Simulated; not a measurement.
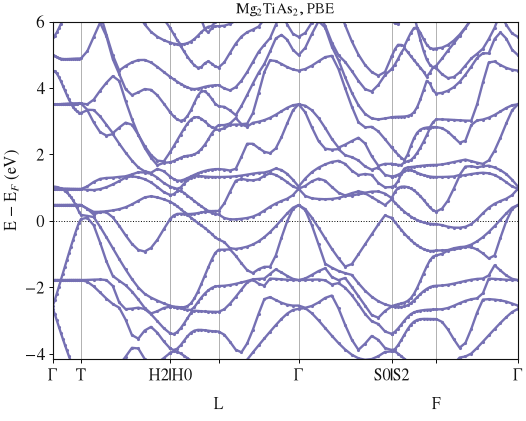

Band structure. Energies are counted from the Fermi level.

Which Bravais lattice do the labels of the path belong to?

A rhombohedral lattice: the path Γ–T–H2|H0–L–Γ–S0|S2–F–Γ runs through the special points of its Brillouin zone.

The material is Mg2TiAs2, space group R-3m, 5 atoms in the cell; a = 9.20 Å, b = 9.20 Å, c = 9.20 Å, α = 23.02°, β = 23.02°, γ = 23.02°.

DFT PBE, scalar-relativistic, plane waves, PAW, no spin polarisation, 12×12×12 k mesh, 420 eV cutoff, Gaussian smearing of 0.1 eV.

Does this material conduct, going by its bands?

A metal: bands cross the Fermi level along this path.

Which levels at Γ lie nearest to the Fermi level?

At Γ the nearest levels lie 1.78 eV below and 0.48 eV above the Fermi level.

The structure is an invented one, so it need not be a known or stable phase.

Time and hardware: the PBE single point behind this (5 atoms in its input) took 1.7 min of wall time on one thread of Intel Xeon 6975P-C (Granite Rapids), with a peak memory of 1.2 GiB. The host was shared with other jobs. The program was a development build.
